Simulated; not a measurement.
**Molecular dynamics of GeH$_{5}$BrO$_{4}$ (part 1 of 3)**

The run: molecular dynamics of GeH$_{5}$BrO$_{4}$. Method and program: RKS PBE/def2-SVP.

It belongs to a series of runs on one base structure; here: dynamics from the highest image of the converged band. Figures and captions count atoms from 1; the log counts them from 0 in places.

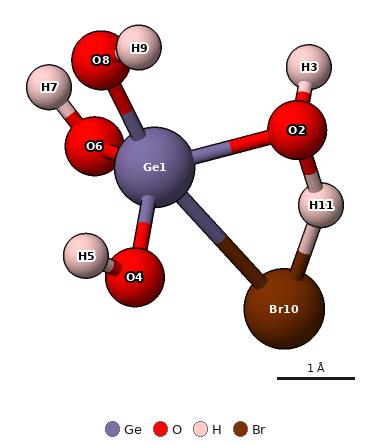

Figure 1. The starting structure (ball-and-stick view, seen at a tilt; atoms are numbered from 1 in the order of the input). Sticks mark near contacts.

## Input
```yaml
crystal:
  periodic: [false, false, false]
  atoms:
    - { symbol: Ge, position_ang: [0.076569, 0.044685, 0.070604] }
    - { symbol: O, position_ang: [-0.141905, 0.35317, 1.954843] }
    - { symbol: H, position_ang: [-1.081379, 0.559843, 2.149929] }
    - { symbol: O, position_ang: [1.766343, -0.414065, -0.233305] }
    - { symbol: H, position_ang: [1.728946, -1.316, -0.616123] }
    - { symbol: O, position_ang: [-0.893202, 1.093873, -0.983708] }
    - { symbol: H, position_ang: [-1.594993, 0.514318, -1.35062] }
    - { symbol: O, position_ang: [-0.887313, -1.472711, -0.075513] }
    - { symbol: H, position_ang: [-0.651408, -2.115497, 0.619503] }
    - { symbol: Br, position_ang: [1.299575, 2.560827, 0.921167] }
    - { symbol: H, position_ang: [0.482969, 1.438158, 1.869824] }
basis:
  gaussian: { orbitals: def2-SVP }
hamiltonian:
  xc: pbe
md:
  timestep: 0.5
  n_steps: 200
  ensemble: nve
  temperature: 300.0
  initial_velocities: maxwell_boltzmann
  seed: 7580
```

Command:
```bash
dft run input.yaml --threads 4 --pin off --max-ram 5120MiB --backend cpu --events-out ev --progress --plain --runs-dir out
```

## What the program printed
```
Engine: dft, aarch64-unknown-linux-gnu
Functional definition: PBE
  parameter kappa = 0.804
  parameter beta = 0.06672455060314922
  exchange = pbe_x(kappa = kappa, mu = beta*pi^2/3)
  correlation = pbe_c(beta = beta)
1558 factors; their error is unknown
mean field evaluation 1: about -134769.6443 eV, gradient 1.0e2 eV
mean field evaluation 2: about -134712.4896 eV, gradient 2.0e2 eV
mean field evaluation 4: about -134786.5514 eV, gradient 1.5e1 eV
mean field evaluation 8: about -134786.9513 eV, gradient 2.4e-1 eV
mean field evaluation 16: about -134786.8437 eV, gradient 2.5e-3 eV
mean field -134786.84366556 eV, -4953.3251429054 hartree, gradient 6.1e-5 eV, S^2 0.000000; 0 other end points of the search recorded, 0 dependent functions left out
the calculation of the forces begins
reference -134786.84370045 eV, -4953.3251441874 hartree; 52, 52 occupied and 93, 93 virtual orbitals, 1558 factors
md step     0: t =     0.00 fs  T =   300.0 K  F+E_penalty+E_count = -134786.84366556 eV  E_kin = 0.349002 eV  conserved = -134786.49466356 eV  (28 SCF iters)
these checks for a lower state are left out or cut short: starts, cluster_reference, orbital_swaps, neighbouring_geometries, increment
1558 factors; their error is unknown
mean field -134786.83828557 eV, -4953.3249451944 hartree, gradient 1.0e-5 eV, S^2 0.000000; 0 other end points of the search recorded, 0 dependent functions left out
the calculation of the forces begins
reference -134786.83832041 eV, -4953.3249464747 hartree; 52, 52 occupied and 93, 93 virtual orbitals, 1558 factors
md step     1: t =     0.50 fs  T =   295.5 K  F+E_penalty+E_count = -134786.83828557 eV  E_kin = 0.343718 eV  conserved = -134786.49456716 eV  (30 SCF iters)
[... from here on the SCF iterations and repeated set-up lines of each step are left out, up to the last step ...]
md step     2: t =     1.00 fs  T =   283.0 K  F+E_penalty+E_count = -134786.82349219 eV  E_kin = 0.329240 eV  conserved = -134786.49425217 eV  (31 SCF iters)
md step     3: t =     1.50 fs  T =   266.8 K  F+E_penalty+E_count = -134786.80424871 eV  E_kin = 0.310392 eV  conserved = -134786.49385697 eV  (31 SCF iters)
md step     4: t =     2.00 fs  T =   251.9 K  F+E_penalty+E_count = -134786.78668303 eV  E_kin = 0.293101 eV  conserved = -134786.49358175 eV  (31 SCF iters)
md step     5: t =     2.50 fs  T =   241.9 K  F+E_penalty+E_count = -134786.77503588 eV  E_kin = 0.281468 eV  conserved = -134786.49356742 eV  (31 SCF iters)
md step     6: t =     3.00 fs  T =   237.0 K  F+E_penalty+E_count = -134786.76953473 eV  E_kin = 0.275735 eV  conserved = -134786.49379936 eV  (31 SCF iters)
md step     7: t =     3.50 fs  T =   234.2 K  F+E_penalty+E_count = -134786.76661381 eV  E_kin = 0.272494 eV  conserved = -134786.49412018 eV  (31 SCF iters)
md step     8: t =     4.00 fs  T =   229.5 K  F+E_penalty+E_count = -134786.76127850 eV  E_kin = 0.266936 eV  conserved = -134786.49434251 eV  (31 SCF iters)
md step     9: t =     4.50 fs  T =   219.7 K  F+E_penalty+E_count = -134786.74998129 eV  E_kin = 0.255625 eV  conserved = -134786.49435617 eV  (31 SCF iters)
md step    10: t =     5.00 fs  T =   204.8 K  F+E_penalty+E_count = -134786.73237979 eV  E_kin = 0.238217 eV  conserved = -134786.49416312 eV  (30 SCF iters)
md step    11: t =     5.50 fs  T =   187.0 K  F+E_penalty+E_count = -134786.71137539 eV  E_kin = 0.217525 eV  conserved = -134786.49385028 eV  (30 SCF iters)
md step    12: t =     6.00 fs  T =   170.4 K  F+E_penalty+E_count = -134786.69179202 eV  E_kin = 0.198251 eV  conserved = -134786.49354147 eV  (31 SCF iters)
md step    13: t =     6.50 fs  T =   159.1 K  F+E_penalty+E_count = -134786.67843731 eV  E_kin = 0.185086 eV  conserved = -134786.49335094 eV  (31 SCF iters)
md step    14: t =     7.00 fs  T =   155.5 K  F+E_penalty+E_count = -134786.67428751 eV  E_kin = 0.180940 eV  conserved = -134786.49334789 eV  (31 SCF iters)
md step    15: t =     7.50 fs  T =   159.8 K  F+E_penalty+E_count = -134786.67939231 eV  E_kin = 0.185860 eV  conserved = -134786.49353267 eV  (31 SCF iters)
md step    16: t =     8.00 fs  T =   169.4 K  F+E_penalty+E_count = -134786.69086796 eV  E_kin = 0.197032 eV  conserved = -134786.49383604 eV  (31 SCF iters)
md step    17: t =     8.50 fs  T =   180.4 K  F+E_penalty+E_count = -134786.70399453 eV  E_kin = 0.209853 eV  conserved = -134786.49414130 eV  (31 SCF iters)
md step    18: t =     9.00 fs  T =   188.9 K  F+E_penalty+E_count = -134786.71406387 eV  E_kin = 0.219742 eV  conserved = -134786.49432156 eV  (31 SCF iters)
md step    19: t =     9.50 fs  T =   192.6 K  F+E_penalty+E_count = -134786.71835572 eV  E_kin = 0.224064 eV  conserved = -134786.49429158 eV  (30 SCF iters)
md step    20: t =    10.00 fs  T =   192.0 K  F+E_penalty+E_count = -134786.71744057 eV  E_kin = 0.223386 eV  conserved = -134786.49405495 eV  (30 SCF iters)
md step    21: t =    10.50 fs  T =   190.2 K  F+E_penalty+E_count = -134786.71505093 eV  E_kin = 0.221320 eV  conserved = -134786.49373057 eV  (30 SCF iters)
md step    22: t =    11.00 fs  T =   191.4 K  F+E_penalty+E_count = -134786.71620449 eV  E_kin = 0.222696 eV  conserved = -134786.49350892 eV  (29 SCF iters)
md step    23: t =    11.50 fs  T =   198.4 K  F+E_penalty+E_count = -134786.72429835 eV  E_kin = 0.230759 eV  conserved = -134786.49353927 eV  (31 SCF iters)
md step    24: t =    12.00 fs  T =   210.6 K  F+E_penalty+E_count = -134786.73887119 eV  E_kin = 0.245048 eV  conserved = -134786.49382276 eV  (31 SCF iters)
md step    25: t =    12.50 fs  T =   224.7 K  F+E_penalty+E_count = -134786.75558253 eV  E_kin = 0.261372 eV  conserved = -134786.49421086 eV  (31 SCF iters)
md step    26: t =    13.00 fs  T =   235.5 K  F+E_penalty+E_count = -134786.76844562 eV  E_kin = 0.273938 eV  conserved = -134786.49450775 eV  (30 SCF iters)
md step    27: t =    13.50 fs  T =   239.2 K  F+E_penalty+E_count = -134786.77281505 eV  E_kin = 0.278230 eV  conserved = -134786.49458550 eV  (31 SCF iters)
md step    28: t =    14.00 fs  T =   234.6 K  F+E_penalty+E_count = -134786.76739786 eV  E_kin = 0.272966 eV  conserved = -134786.49443218 eV  (31 SCF iters)
md step    29: t =    14.50 fs  T =   223.8 K  F+E_penalty+E_count = -134786.75450405 eV  E_kin = 0.260373 eV  conserved = -134786.49413084 eV  (30 SCF iters)
md step    30: t =    15.00 fs  T =   210.6 K  F+E_penalty+E_count = -134786.73879707 eV  E_kin = 0.244989 eV  conserved = -134786.49380852 eV  (31 SCF iters)
md step    31: t =    15.50 fs  T =   199.2 K  F+E_penalty+E_count = -134786.72531184 eV  E_kin = 0.231726 eV  conserved = -134786.49358543 eV  (31 SCF iters)
md step    32: t =    16.00 fs  T =   192.6 K  F+E_penalty+E_count = -134786.71755582 eV  E_kin = 0.224021 eV  conserved = -134786.49353523 eV  (31 SCF iters)
md step    33: t =    16.50 fs  T =   191.4 K  F+E_penalty+E_count = -134786.71634377 eV  E_kin = 0.222681 eV  conserved = -134786.49366250 eV  (31 SCF iters)
md step    34: t =    17.00 fs  T =   194.1 K  F+E_penalty+E_count = -134786.71972198 eV  E_kin = 0.225817 eV  conserved = -134786.49390469 eV  (31 SCF iters)
md step    35: t =    17.50 fs  T =   197.5 K  F+E_penalty+E_count = -134786.72395530 eV  E_kin = 0.229800 eV  conserved = -134786.49415556 eV  (31 SCF iters)
md step    36: t =    18.00 fs  T =   198.5 K  F+E_penalty+E_count = -134786.72521120 eV  E_kin = 0.230910 eV  conserved = -134786.49430102 eV  (31 SCF iters)
md step    37: t =    18.50 fs  T =   195.2 K  F+E_penalty+E_count = -134786.72136775 eV  E_kin = 0.227110 eV  conserved = -134786.49425821 eV  (30 SCF iters)
md step    38: t =    19.00 fs  T =   188.5 K  F+E_penalty+E_count = -134786.71327391 eV  E_kin = 0.219251 eV  conserved = -134786.49402243 eV  (30 SCF iters)
md step    39: t =    19.50 fs  T =   181.4 K  F+E_penalty+E_count = -134786.70475892 eV  E_kin = 0.211064 eV  conserved = -134786.49369454 eV  (30 SCF iters)
md step    40: t =    20.00 fs  T =   178.4 K  F+E_penalty+E_count = -134786.70101527 eV  E_kin = 0.207560 eV  conserved = -134786.49345504 eV  (31 SCF iters)
md step    41: t =    20.50 fs  T =   182.6 K  F+E_penalty+E_count = -134786.70583242 eV  E_kin = 0.212369 eV  conserved = -134786.49346362 eV  (29 SCF iters)
md step    42: t =    21.00 fs  T =   193.8 K  F+E_penalty+E_count = -134786.71919514 eV  E_kin = 0.225449 eV  conserved = -134786.49374646 eV  (30 SCF iters)
md step    43: t =    21.50 fs  T =   208.7 K  F+E_penalty+E_count = -134786.73690777 eV  E_kin = 0.242742 eV  conserved = -134786.49416575 eV  (29 SCF iters)
md step    44: t =    22.00 fs  T =   221.9 K  F+E_penalty+E_count = -134786.75266946 eV  E_kin = 0.258164 eV  conserved = -134786.49450581 eV  (30 SCF iters)
md step    45: t =    22.50 fs  T =   229.3 K  F+E_penalty+E_count = -134786.76133522 eV  E_kin = 0.266732 eV  conserved = -134786.49460340 eV  (30 SCF iters)
md step    46: t =    23.00 fs  T =   229.5 K  F+E_penalty+E_count = -134786.76143185 eV  E_kin = 0.267006 eV  conserved = -134786.49442552 eV  (30 SCF iters)
md step    47: t =    23.50 fs  T =   224.9 K  F+E_penalty+E_count = -134786.75570084 eV  E_kin = 0.261632 eV  conserved = -134786.49406873 eV  (30 SCF iters)
md step    48: t =    24.00 fs  T =   220.0 K  F+E_penalty+E_count = -134786.74963675 eV  E_kin = 0.255933 eV  conserved = -134786.49370366 eV  (29 SCF iters)
md step    49: t =    24.50 fs  T =   219.5 K  F+E_penalty+E_count = -134786.74888356 eV  E_kin = 0.255392 eV  conserved = -134786.49349167 eV  (30 SCF iters)
md step    50: t =    25.00 fs  T =   226.3 K  F+E_penalty+E_count = -134786.75672699 eV  E_kin = 0.263207 eV  conserved = -134786.49352019 eV  (30 SCF iters)
md step    51: t =    25.50 fs  T =   239.8 K  F+E_penalty+E_count = -134786.77271677 eV  E_kin = 0.278943 eV  conserved = -134786.49377416 eV  (30 SCF iters)
md step    52: t =    26.00 fs  T =   256.8 K  F+E_penalty+E_count = -134786.79286198 eV  E_kin = 0.298706 eV  conserved = -134786.49415564 eV  (30 SCF iters)
md step    53: t =    26.50 fs  T =   272.2 K  F+E_penalty+E_count = -134786.81113499 eV  E_kin = 0.316606 eV  conserved = -134786.49452883 eV  (30 SCF iters)
md step    54: t =    27.00 fs  T =   281.0 K  F+E_penalty+E_count = -134786.82162052 eV  E_kin = 0.326861 eV  conserved = -134786.49475991 eV  (30 SCF iters)
md step    55: t =    27.50 fs  T =   280.1 K  F+E_penalty+E_count = -134786.82064784 eV  E_kin = 0.325896 eV  conserved = -134786.49475136 eV  (29 SCF iters)
md step    56: t =    28.00 fs  T =   269.8 K  F+E_penalty+E_count = -134786.80832938 eV  E_kin = 0.313851 eV  conserved = -134786.49447842 eV  (30 SCF iters)
md step    57: t =    28.50 fs  T =   253.5 K  F+E_penalty+E_count = -134786.78889991 eV  E_kin = 0.294873 eV  conserved = -134786.49402720 eV  (30 SCF iters)
md step    58: t =    29.00 fs  T =   237.0 K  F+E_penalty+E_count = -134786.76930909 eV  E_kin = 0.275717 eV  conserved = -134786.49359215 eV  (30 SCF iters)
md step    59: t =    29.50 fs  T =   225.9 K  F+E_penalty+E_count = -134786.75620021 eV  E_kin = 0.262812 eV  conserved = -134786.49338838 eV  (31 SCF iters)
md step    60: t =    30.00 fs  T =   222.8 K  F+E_penalty+E_count = -134786.75266009 eV  E_kin = 0.259150 eV  conserved = -134786.49351009 eV  (30 SCF iters)
md step    61: t =    30.50 fs  T =   226.0 K  F+E_penalty+E_count = -134786.75682052 eV  E_kin = 0.262965 eV  conserved = -134786.49385506 eV  (32 SCF iters)
md step    62: t =    31.00 fs  T =   231.4 K  F+E_penalty+E_count = -134786.76337075 eV  E_kin = 0.269170 eV  conserved = -134786.49420051 eV  (32 SCF iters)
md step    63: t =    31.50 fs  T =   234.3 K  F+E_penalty+E_count = -134786.76691627 eV  E_kin = 0.272563 eV  conserved = -134786.49435359 eV  (32 SCF iters)
md step    64: t =    32.00 fs  T =   232.7 K  F+E_penalty+E_count = -134786.76495735 eV  E_kin = 0.270706 eV  conserved = -134786.49425119 eV  (32 SCF iters)
md step    65: t =    32.50 fs  T =   227.8 K  F+E_penalty+E_count = -134786.75892007 eV  E_kin = 0.264955 eV  conserved = -134786.49396531 eV  (31 SCF iters)
md step    66: t =    33.00 fs  T =   223.1 K  F+E_penalty+E_count = -134786.75312603 eV  E_kin = 0.259489 eV  conserved = -134786.49363721 eV  (32 SCF iters)
md step    67: t =    33.50 fs  T =   222.8 K  F+E_penalty+E_count = -134786.75262657 eV  E_kin = 0.259221 eV  conserved = -134786.49340576 eV  (31 SCF iters)
md step    68: t =    34.00 fs  T =   230.1 K  F+E_penalty+E_count = -134786.76102536 eV  E_kin = 0.267670 eV  conserved = -134786.49335536 eV  (31 SCF iters)
md step    69: t =    34.50 fs  T =   245.5 K  F+E_penalty+E_count = -134786.77911682 eV  E_kin = 0.285616 eV  conserved = -134786.49350043 eV  (31 SCF iters)
md step    70: t =    35.00 fs  T =   267.2 K  F+E_penalty+E_count = -134786.80464605 eV  E_kin = 0.310854 eV  conserved = -134786.49379222 eV  (31 SCF iters)
md step    71: t =    35.50 fs  T =   291.3 K  F+E_penalty+E_count = -134786.83306881 eV  E_kin = 0.338926 eV  conserved = -134786.49414319 eV  (31 SCF iters)
md step    72: t =    36.00 fs  T =   313.3 K  F+E_penalty+E_count = -134786.85895459 eV  E_kin = 0.364503 eV  conserved = -134786.49445170 eV  (31 SCF iters)
md step    73: t =    36.50 fs  T =   329.3 K  F+E_penalty+E_count = -134786.87765302 eV  E_kin = 0.383034 eV  conserved = -134786.49461876 eV  (31 SCF iters)
md step    74: t =    37.00 fs  T =   337.2 K  F+E_penalty+E_count = -134786.88684566 eV  E_kin = 0.392261 eV  conserved = -134786.49458468 eV  (31 SCF iters)
md step    75: t =    37.50 fs  T =   337.9 K  F+E_penalty+E_count = -134786.88741850 eV  E_kin = 0.393046 eV  conserved = -134786.49437256 eV  (31 SCF iters)
md step    76: t =    38.00 fs  T =   334.3 K  F+E_penalty+E_count = -134786.88301983 eV  E_kin = 0.388916 eV  conserved = -134786.49410359 eV  (31 SCF iters)
md step    77: t =    38.50 fs  T =   330.3 K  F+E_penalty+E_count = -134786.87813858 eV  E_kin = 0.384200 eV  conserved = -134786.49393892 eV  (30 SCF iters)
md step    78: t =    39.00 fs  T =   328.1 K  F+E_penalty+E_count = -134786.87563530 eV  E_kin = 0.381673 eV  conserved = -134786.49396236 eV  (30 SCF iters)
md step    79: t =    39.50 fs  T =   327.8 K  F+E_penalty+E_count = -134786.87545679 eV  E_kin = 0.381348 eV  conserved = -134786.49410898 eV  (30 SCF iters)
md step    80: t =    40.00 fs  T =   327.8 K  F+E_penalty+E_count = -134786.87554677 eV  E_kin = 0.381318 eV  conserved = -134786.49422891 eV  (31 SCF iters)
md step    81: t =    40.50 fs  T =   326.5 K  F+E_penalty+E_count = -134786.87405995 eV  E_kin = 0.379839 eV  conserved = -134786.49422083 eV  (30 SCF iters)
md step    82: t =    41.00 fs  T =   323.9 K  F+E_penalty+E_count = -134786.87095110 eV  E_kin = 0.376852 eV  conserved = -134786.49409951 eV  (30 SCF iters)
md step    83: t =    41.50 fs  T =   321.5 K  F+E_penalty+E_count = -134786.86790639 eV  E_kin = 0.373959 eV  conserved = -134786.49394746 eV  (30 SCF iters)
md step    84: t =    42.00 fs  T =   320.9 K  F+E_penalty+E_count = -134786.86719055 eV  E_kin = 0.373354 eV  conserved = -134786.49383622 eV  (30 SCF iters)
md step    85: t =    42.50 fs  T =   323.8 K  F+E_penalty+E_count = -134786.87052905 eV  E_kin = 0.376734 eV  conserved = -134786.49379511 eV  (30 SCF iters)
md step    86: t =    43.00 fs  T =   330.7 K  F+E_penalty+E_count = -134786.87856549 eV  E_kin = 0.384741 eV  conserved = -134786.49382481 eV  (30 SCF iters)
md step    87: t =    43.50 fs  T =   341.1 K  F+E_penalty+E_count = -134786.89078261 eV  E_kin = 0.396868 eV  conserved = -134786.49391499 eV  (30 SCF iters)
md step    88: t =    44.00 fs  T =   353.8 K  F+E_penalty+E_count = -134786.90564874 eV  E_kin = 0.411599 eV  conserved = -134786.49404929 eV  (30 SCF iters)
md step    89: t =    44.50 fs  T =   366.8 K  F+E_penalty+E_count = -134786.92091449 eV  E_kin = 0.426716 eV  conserved = -134786.49419874 eV  (30 SCF iters)
```

Time and hardware: the PBE/def2-SVP dynamics run behind this (11 atoms in its input) needed 6.1 min on 4 threads of Arm Neoverse V1, with a peak memory of 0.24 GiB. The host was shared, and the program was a development build.
